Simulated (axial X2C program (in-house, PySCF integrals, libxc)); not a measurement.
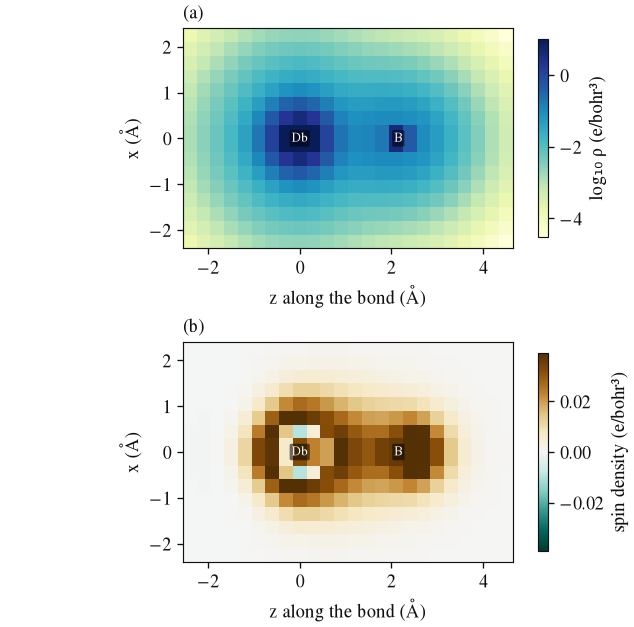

Figure 1. (a) electron density on a logarithmic scale; (b) spin density, in a plane that holds the axis, at 2.15 Å, on points 0.3 Å apart (one half computed, the other mirrored); the structure near the nuclei is finer than these points.

## Relativistic diatomic calculation for DbB

DbB, single determinant with M_S = 2 and |Λ| = 2. Level asked for: PBE0, spin-free X2C-1e, Db dyall-cv3z, B dyall-v3z (cores contracted) (axial X2C program (in-house, PySCF integrals, libxc)).

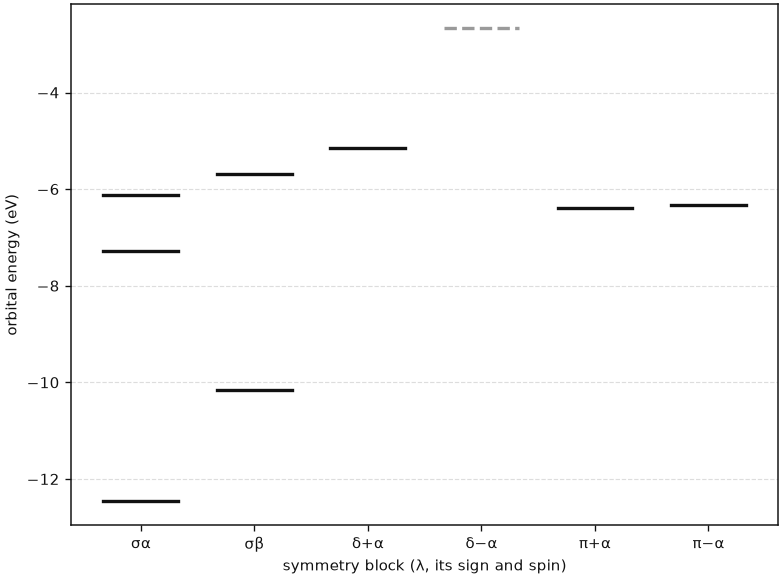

Figure 2. Orbital energies near the frontier at 2.15 Å, filled (solid) and empty (dashed); a label such as π−α means λ = −1 and α spin. The highest filled orbital (δ+α; 99 % Db d) lies at −5.14 eV, the lowest empty one (δ−α; 99 % Db d) at −2.67 eV.

These pictures come from the run below.

**Input**
```
{"zs": [105, 5], "q": 0, "bas": ["dyall-cv3z", "dyall-v3z"], "levels": ["PBE0", "HF", "TPSS"], "cc": true, "r0": 2.34, "thr": -1.0, "nmax": 90, "npts": 10, "nst": 2, "ntry": 6}
```

The line is the task of a batch: nuclear charges, charge, bases, the levels to run, a first guess of the distance and further settings. This report covers PBE0 without spin-orbit coupling. The log is that of the reference distance 2.153 Å, started from orbitals converged before.

Launched within a batch (the task file carries these settings):
```bash
python <driver script> task.json out
```

**Log**
```
spin-free X2C-1e  PBE0
basis functions 264  fitting functions 1219  grid points 5078
iter        total energy     max residual
   1     -39546.494207224     6.63e-05
   2     -39546.494207305     8.06e-05
   3     -39546.494207380     2.70e-05
   4     -39546.494207384     3.26e-05
   5     -39546.494207394     1.60e-05
   6     -39546.494207395     1.94e-05
converged
one-electron -53662.70065744  Coulomb 14619.63739602  exact exchange -155.16361083  xc functional -477.30497367  nuclear repulsion 129.03763852
```

**Outcome**

| quantity | value |
| --- | --- |
| outcome | not converged in a step after the SCF shown |
| largest ⟨S²⟩ along the curve | 6.04 |
| hardware | 1 thread of AMD EPYC (Zen 3), 24 GiB of memory available, shared host |
| wall time | 10 s |
| peak memory | 0.58 GiB |

**Diagnosis**

The SCF whose log is shown converged, but a later step did not. The run therefore gave no full result.
